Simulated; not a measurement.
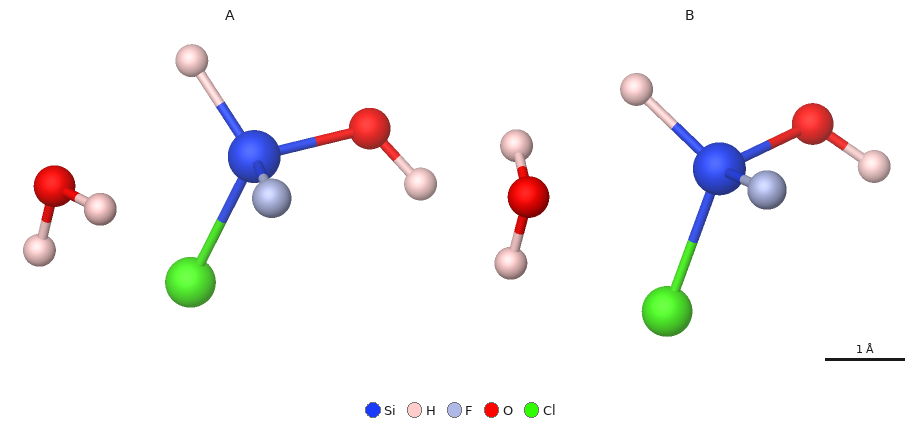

Two geometries of SiH$_{4}$O$_{2}$ClF, drawn at one scale. One is the start of a relaxation, the other its converged end. Style: ball-and-stick. Shown at a tilt.

The calculation used RKS B3LYP-D4/def2-SVP. Settings: no spin polarisation; force threshold 0.03 eV/Å; at most 50 steps.

**Which of the two is the end point?**

Structure A is the relaxed one. The run was meant to prepare an end point of a later path (reaction) calculation, from a guessed geometry; whether the relaxed structure still is that end point isn't judged here. After 20 accepted moves (22 points after the start) the energy has fallen by 20.6 kJ/mol. Largest force component: 0.58 eV/Å at the start, 0.03 eV/Å at the end. The line search rejected the trial steps at points 10, 15 of the run, counted from 0. The atom that moves furthest after the best rigid fit is an H atom (1.35 Å). Largest moves by element: H 1.35 Å, Cl 0.63 Å, F 0.48 Å, O 0.34 Å, Si 0.24 Å. Near-neighbour distances that change, for instance: H–O 0.984 → 0.968 Å, F–Si 1.613 → 1.627 Å. Bond angles that change, for instance: H–Si–Cl 111.7° → 114.2°. The run took 43 s on 2 threads of AMD EPYC 7R43 64-Core Processor (Zen 3), on a shared host, peak memory 0.21 GiB.
